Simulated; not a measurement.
# Calculations on CH3FN2Si

**1. Relaxation**

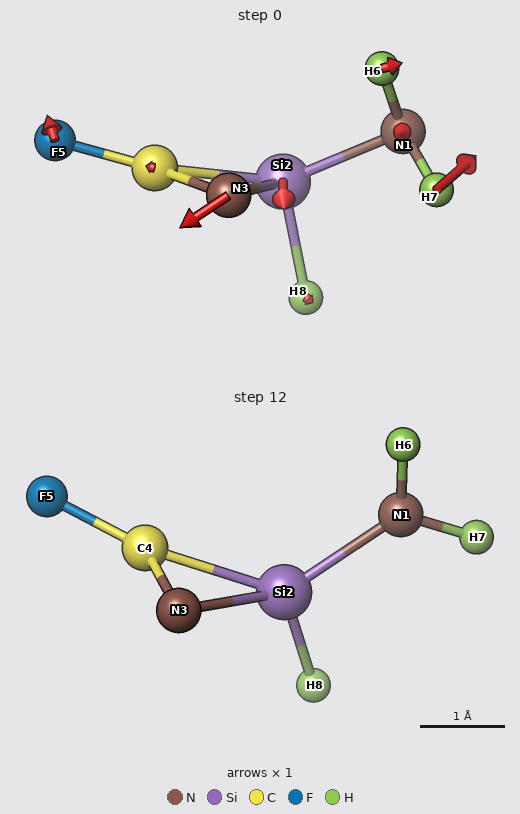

The structure of CH$_{3}$FN$_{2}$Si before (top) and after (bottom) a relaxation, at one scale. The red arrows give the displacements, at their true length.

Style: ball-and-stick. Shown from a free direction.

The run was meant to prepare an end point of a later path (hydrogen shift) calculation, from a guessed geometry; whether the relaxed structure still is that end point isn't judged here.

These are results of UKS B3LYP/def2-SVP, not measurements.

Input
```yaml
crystal:
  periodic: [false, false, false]
  atoms:
    - { symbol: "N", position_ang: [-1.4837, -0.4338, -0.0307] }
    - { symbol: Si, position_ang: [0.0525, -0.5224, 0.5754] }
    - { symbol: "N", position_ang: [0.7008, 0.6271, -0.8066] }
    - { symbol: C, position_ang: [1.2713, 0.7477, 0.3771] }
    - { symbol: F, position_ang: [2.1089, 1.5372, 0.8416] }
    - { symbol: H, position_ang: [-1.6659, 0.6209, -0.231] }
    - { symbol: H, position_ang: [-1.4485, -0.7769, -0.9794] }
    - { symbol: H, position_ang: [0.5566, -1.8569, 0.1978] }
magnetization:
  spin_polarized: true
basis:
  gaussian: { orbitals: def2-SVP }
hamiltonian:
  xc: b3lyp
relax:
  f_tol: 0.02
  max_steps: 50
```

Command:
```bash
dft run input.yaml --threads 2 --pin off --max-ram 3072MiB --backend cpu --events-out ev --progress --plain --runs-dir out
```

Describe what moved and what it gained.

Answer. The atom that moves furthest after the best rigid fit is H7 (0.96 Å). Largest moves by element: H 0.96 Å, N 0.72 Å, Si 0.63 Å, F 0.36 Å, C 0.12 Å. Near-neighbour distances that change, for instance: Si2–N3 1.911 → 1.804 Å, C4–F5 1.241 → 1.330 Å, N1–H6 1.089 → 1.014 Å, N1–Si2 1.654 → 1.701 Å. Bond angles that change, for instance: N1–Si2–N3 91.0° → 122.2°, Si2–N1–H6 105.9° → 124.3°, N3–Si2–H8 104.1° → 120.3°. Over 12 geometry steps the energy falls by 49.2 kcal/mol. The largest force component goes from 5.3 to 0.02 eV/Å. The run took 43 s on 2 threads of Arm Neoverse V1, with other jobs on the host, peak memory 0.24 GiB.

**2. Relaxation**

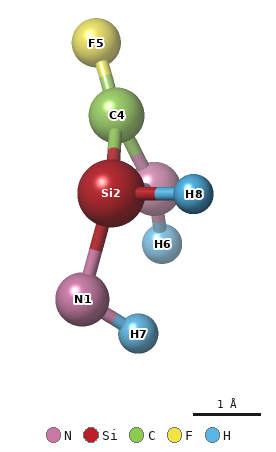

Starting structure of CH3FN2Si. A ball-and-stick model, seen from a free direction.

The run was meant to prepare an end point of a later path (hydrogen shift) calculation, from a guessed geometry; whether the relaxed structure still is that end point isn't judged here.

The calculation used UKS B3LYP/def2-SVP.

Input
```yaml
crystal:
  periodic: [false, false, false]
  atoms:
    - { symbol: "N", position_ang: [-1.4837, -0.4338, -0.0307] }
    - { symbol: Si, position_ang: [0.0525, -0.5224, 0.5754] }
    - { symbol: "N", position_ang: [0.7008, 0.6271, -0.8066] }
    - { symbol: C, position_ang: [1.2713, 0.7477, 0.3771] }
    - { symbol: F, position_ang: [2.1089, 1.5372, 0.8416] }
    - { symbol: H, position_ang: [0.15918, 0.92629, -1.6425] }
    - { symbol: H, position_ang: [-1.4485, -0.7769, -0.9794] }
    - { symbol: H, position_ang: [0.5566, -1.8569, 0.1978] }
magnetization:
  spin_polarized: true
basis:
  gaussian: { orbitals: def2-SVP }
hamiltonian:
  xc: b3lyp
relax:
  f_tol: 0.02
  max_steps: 50
output:
  orbitals: {}
```

Run as
```bash
dft run input.yaml --threads 2 --pin off --max-ram 3072MiB --backend cpu --events-out ev --progress --plain --runs-dir out
```

Predict the outcome.

Answer. H6 moves most after the best rigid fit: 2.58 Å. Largest moves by element: H 2.58 Å, F 1.82 Å, N 1.32 Å, Si 0.82 Å, C 0.77 Å. Some distances before and after: Si2–N3 1.911 → 2.745 Å, Si2–C4 1.771 → 1.888 Å, C4–F5 1.241 → 1.348 Å, N3–C4 1.320 → 1.258 Å. Among the angles between lasting bonds that change: Si2–C4–N3 74.8° → 120.2°, C4–N3–H6 156.9° → 112.2°, Si2–C4–F5 151.5° → 116.6°. After 22 accepted moves (23 points after the start) the energy has fallen by 4.143 eV. The largest force component goes from 3.8 to 0.018 eV/Å. The line search rejected the trial step at point 20 of the run, counted from 0. The run took 82 s on 2 threads of Arm Neoverse V1, on a shared host, peak memory 0.26 GiB.

Final geometry:

```xyz
8

N    -1.7125   -0.5033    0.5313
Si   -0.2777   -0.7412   -0.1406
N     2.0206    0.5898   -0.8343
C     0.8933    0.7321   -0.2944
F     0.4522    1.9078    0.1955
H     2.5558    1.4690   -0.8559
H    -2.3905   -1.2567    0.6410
H     0.3759   -1.9492   -0.7097
```

After the run, drawn alike:

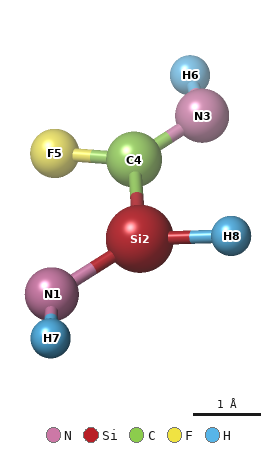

**3. Path**

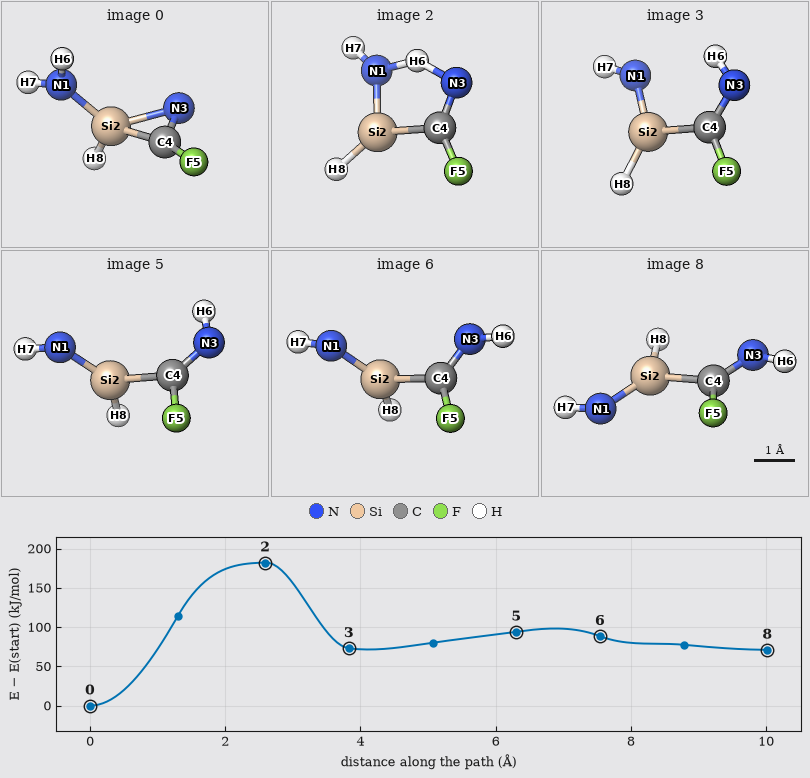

NEB run on CH₃FN₂Si. Images are numbered from 0 (start) to 8 (end). A ball-and-stick model, seen from a free direction.

Theory: UKS B3LYP/def2-SVP. Set-up: 7 movable images; climbing image; force threshold 0.05 eV/Å; iteration limit 60; starting path through a guess of the saddle point.

Question: What happens along the path, and what is the barrier?

Answer: The path has more than one stage, and so few images may leave a stage unresolved. Breaking: N1–H6 (1.01 → 1.24 at the top → 4.90 Å), Si2–N3 (1.80 → 2.60 at the top → 2.74 Å). Forming: N3–H6 (3.37 → 1.43 at the top → 1.03 Å). The energy climbs by 182.2 kJ/mol to image 2 and then falls by 111.2 kJ/mol, so the end point sits at +71.0 kJ/mol. The profile has 2 maxima (images 2, 5) with a dip at image 3 (+72.9 kJ/mol), so the process runs in steps. The band converged in 37 iterations. The largest component of the band force went from 190 to 0.045 eV/Å. The climbing image converged on the top of the path. Its curvatures weren't checked.

The run took 12 min on 2 threads of Arm Neoverse V1, on a shared host, peak memory 0.25 GiB.
